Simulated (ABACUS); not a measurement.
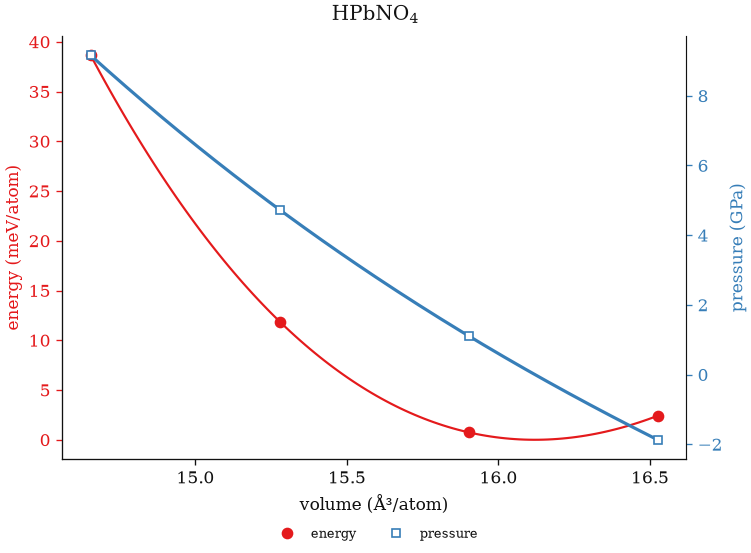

The figure shows the energy and pressure against volume for HPbNO₄, space group P1 (No. 1) (cell built by us, not taken from a database).

Cell as given: a = 4.275 Å, b = 5.609 Å, c = 5.670 Å, α = 100.02°, β = 111.92°, γ = 111.82°; 7 atoms.

How it was computed, with ABACUS 3.10.1: DFT in plane waves or numerical atomic orbitals with pseudopotentials, spinors without magnetism; energies at scaled volumes of the given cell, shape and fractions fixed, counted from the fit's minimum, third-order Birch-Murnaghan fit. Level: PBE, spin-orbit coupling, no spin polarisation.

- k mesh: 5×4×4
- occupations: Fermi–Dirac
- smearing width: 0.05 eV
- potentials: PseudoDojo NC FR 0.4 PBE stringent
- wave cutoff: 1361 eV
- density cutoff: 5442 eV
- program settings: basis DZP

Q: What equilibrium volume and bulk modulus follow from the curve?

A: A third-order Birch–Murnaghan fit gives V0 = 16.12 Å³/atom, B0 = 79.1 GPa and B′ = 4.1.

Q: How does the pressure vary with volume?

A: It falls from 9.16 GPa at volume 14.65 Å³/atom to −1.87 GPa at 16.53 Å³/atom, and changes sign near 16.13 Å³/atom.

Limits of the calculation: home made orbitals; shape and atomic fractions are frozen while scaling, which makes layered, chain and framework solids too stiff.

Cost: 5 timed runs behind this (PBE equation of state with spin-orbit coupling; inputs of 7 atoms) needed 37 s to 2.6 min of wall time each (median 39 s), on 4 MPI ranks of Intel Xeon 6975P-C (Granite Rapids). Launch command: `OMP_NUM_THREADS=1 mpirun -np 4 abacus > log`. The hosts were shared, so the times are rough.
